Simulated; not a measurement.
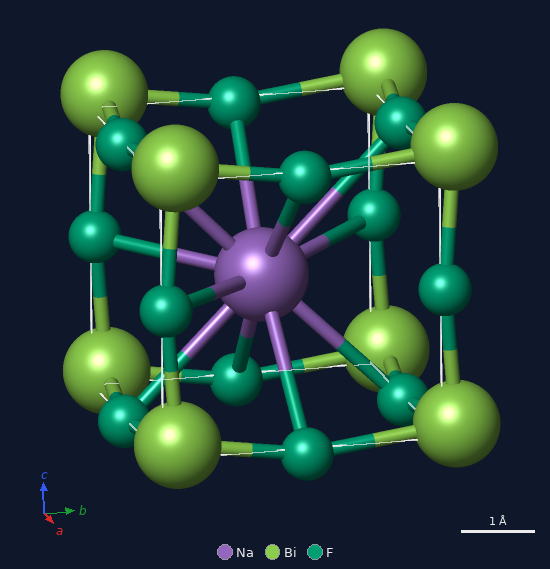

The figure gives a ball-and-stick picture of the atoms, viewed slightly off an axis. The frame is the simulation cell; atoms at its boundary are shown with their periodic copies.

```xyz
5
Lattice="3.9944 0.0075 -0.0666 0.0075 3.9629 0.0225 -0.0666 0.0225 3.9220" Properties=species:S:1:pos:R:3 pbc="T T T"
Na    1.9565    1.9358    1.9180
Bi    3.9341    0.2316    0.1019
F     2.1763    3.8825    0.0458
F     3.8444    2.0974    3.7572
F     0.0309    0.0568    2.1128
```

Calculation details: DFT, PAW plane waves, r2SCAN; E_cut = 500 eV, a 5×5×5 sampling of the Brillouin zone, tetrahedron occupations, no spin polarisation.

Q: How charged are the atoms, by the Bader scheme?

A: Na +0.65 e; Bi +2.15 e; F -0.94 e.

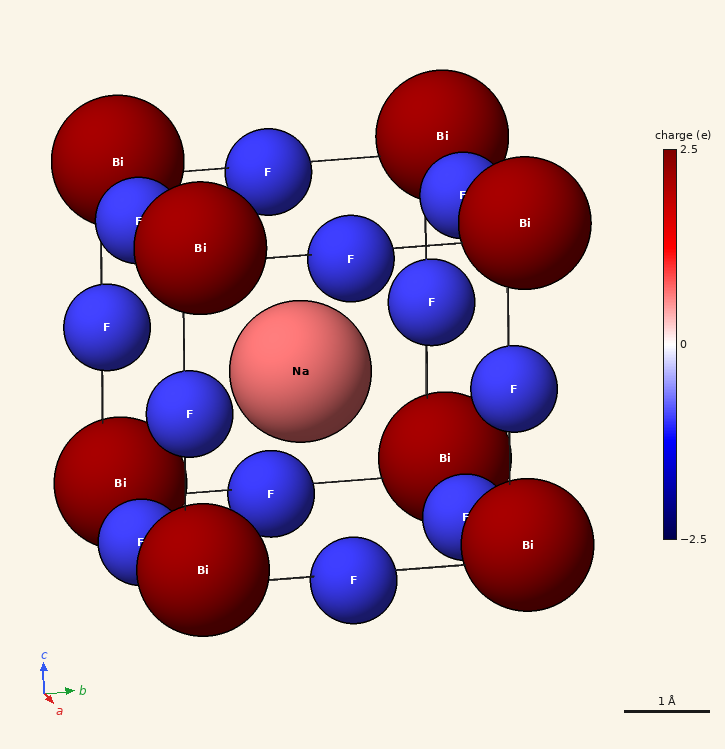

The atoms coloured by those charges.

The structure is a generated cell, made by putting these elements into a known structure type (the compound may or may not exist in this form), with the atoms shaken; no relaxation was done. It went into a calculation with the program.

Timing: the run behind this (5 atoms in its input) took 47 s (wall time) on one thread (processor not recorded). The program was a development build.
